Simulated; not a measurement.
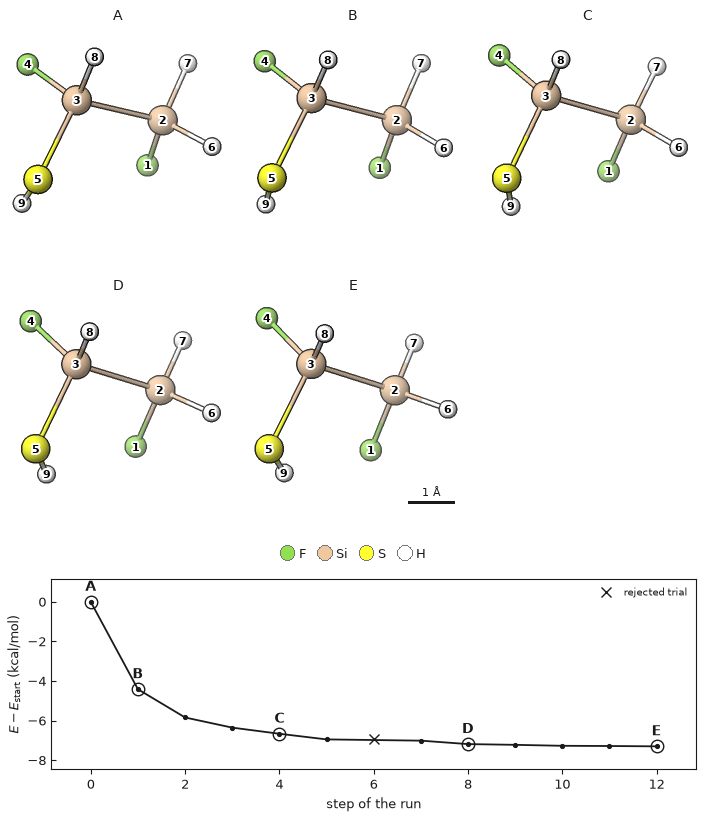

Frames of a relaxation of Si2H4SF2 (coarse preliminary run), marked on the history of the run. A ball-and-stick model, seen at a tilt.

The start comes from a force field.

All numbers below come from RKS PBE-D4/def2-SVP.

Input
```yaml
crystal:
  periodic: [false, false, false]
  atoms:
    - {symbol: F, position_ang: [-1.292600, 0.186300, 1.845400]}
    - {symbol: Si, position_ang: [0.172900, 0.390800, 1.331200]}
    - {symbol: Si, position_ang: [0.411100, -0.437400, -0.828600]}
    - {symbol: F, position_ang: [0.244100, -2.009900, -0.866400]}
    - {symbol: S, position_ang: [-0.907900, 0.479400, -2.224300]}
    - {symbol: H, position_ang: [0.522700, 1.857600, 1.379100]}
    - {symbol: H, position_ang: [1.093000, -0.308500, 2.301300]}
    - {symbol: H, position_ang: [1.868300, -0.175700, -1.304900]}
    - {symbol: H, position_ang: [-2.023200, -0.028800, -1.649900]}
basis:
  gaussian: {orbitals: def2-SVP}
hamiltonian: {xc: pbe, dispersion: d4}
relax: {f_tol: 0.03, max_steps: 200}
```

Launched with:
```bash
dft run in.yaml --threads 4 --pin off --events-out ev --progress --plain --max-ram 10444MiB
```

Q: Describe the path.

A: The energy falls by 7.30 kcal/mol in 11 accepted moves (12 points after the start). The largest force component goes from 2.9 to 0.012 eV/Å. The line search rejected the trial step at point 6 of the run, counted from 0. The atom that moves furthest after the best rigid fit is H9 (0.67 Å). By element the largest moves are H 0.67 Å, F 0.56 Å, S 0.30 Å, Si 0.18 Å. Some distances before and after: F1–Si2 1.566 → 1.655 Å, Si3–F4 1.582 → 1.646 Å, Si3–H8 1.555 → 1.500 Å, Si2–Si3 2.325 → 2.354 Å. Bond angles that change, for instance: Si2–Si3–S5 113.1° → 104.2°, Si2–Si3–H8 108.7° → 116.8°, F1–Si2–Si3 110.7° → 103.5°. Among other motions, groups turn about Si3–S5 by about 30°, Si2–Si3 by about 25°. From step 0 to 1: H9 moves most (0.20 Å), energy −4.41 kcal/mol. From step 1 to 4: H9 moves most (0.24 Å), energy −2.25 kcal/mol. From step 4 to 8: F1 moves most (0.22 Å), energy −0.52 kcal/mol. From step 8 to 12: F1 moves most (0.13 Å), energy −0.11 kcal/mol.

A run of the calculation behind this (9 atoms in its input) took 15 s of wall time on 4 threads of Arm Neoverse V1. The host was shared, and the program was a development build.
